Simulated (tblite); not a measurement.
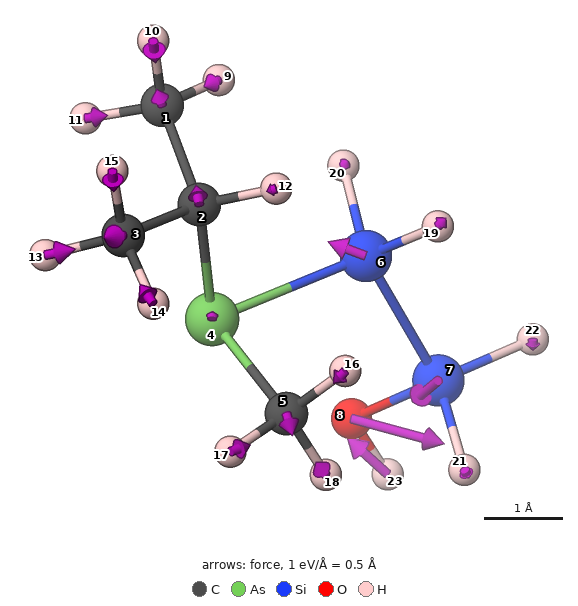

Starting geometry of C4H15AsOSi2 with the computed forces as purple arrows. Style: ball-and-stick. Shown from a free direction.

Method: GFN2-xTB geometry optimisation, gas phase (tblite). 

Question: What follows when this structure is relaxed?

Answer: It isn't relaxed: the largest force vector, on O8, is 2.64 eV/Å. The final displacements have little in common with the starting forces (cosine between the two patterns 0.18). H23 moves most after the best rigid fit: 1.39 Å. Largest moves by element: H 1.39 Å, O 1.22 Å, C 0.29 Å, Si 0.26 Å, As 0.21 Å. Among the contacts that change: Si7–O8 1.725 → 1.642 Å, Si6–Si7 2.239 → 2.304 Å, O8–H23 0.989 → 0.954 Å, C1–H10 1.121 → 1.091 Å. Bond angles that change, for instance: Si7–O8–H23 105.1° → 122.1°, Si6–Si7–O8 109.4° → 95.2°, Si6–Si7–H21 109.4° → 119.7°. Among other motions, groups turn about Si6–Si7 by about 50°. After 155 geometry steps the energy has fallen by 12.3 kcal/mol.

The GFN2-xTB geometry optimisation behind this (23 atoms in its input) needed 3.1 s on one thread of Arm Neoverse N1, with a peak memory of 0.18 GiB. The host was shared with other jobs, which can slow a run.
